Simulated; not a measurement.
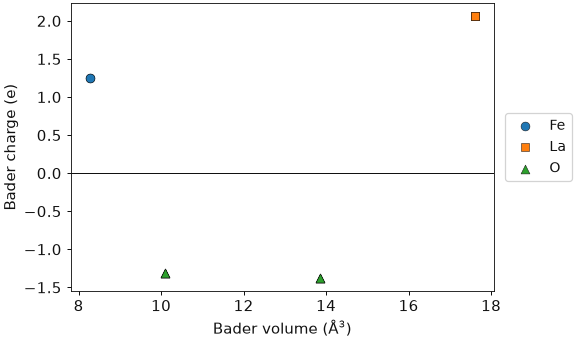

Bader charges of the atoms (positive: electrons lost), against the volumes of their basins.

System: La₂FeO₄, space group Cmce, 14 atoms in the cell.

```cif
data_structure
_symmetry_space_group_name_H-M 'Cmce'
_symmetry_Int_Tables_number 64
_cell_length_a 5.2822
_cell_length_b 12.9854
_cell_length_c 5.3296
_cell_angle_alpha 90.000
_cell_angle_beta 90.000
_cell_angle_gamma 90.000
_cell_volume 365.56
loop_
_atom_site_label
_atom_site_type_symbol
_atom_site_symmetry_multiplicity
_atom_site_Wyckoff_symbol
_atom_site_fract_x
_atom_site_fract_y
_atom_site_fract_z
_atom_site_occupancy
La1 La 8 f 0.00000 0.36150 0.00680 1
Fe1 Fe 4 a 0.00000 0.00000 0.00000 1
O1 O 8 f 0.00000 0.31690 0.46730 1
O2 O 8 e 0.75000 0.00660 0.25000 1
```

Computed with an electronic-structure code: DFT with r2SCAN, PAW plane waves, no spin polarisation, 7×6×5 k mesh, 500 eV cutoff, Fermi-Dirac smearing of 0.049 eV.

What are the charges by element?

The Bader charges are La +2.06 e, Fe +1.25 e and O from −1.37 to −1.31 e. Summed over the cell, La gives up most (8.2 e) and O takes most (10.7 e).

Which atoms take the most room?

La has the largest basins, 17.6 Å³ on average, and Fe the smallest, 8.3 Å³.

The structure was built from a prototype or by substitution, so it need not be a known phase. The atoms aren't at rest in this cell (largest force 1.4 eV/Å), so the relaxed material can differ.

Run time: the run behind this (14 atoms in its input) took 6.7 min of wall time on one thread (processor not recorded). The program was a development build.
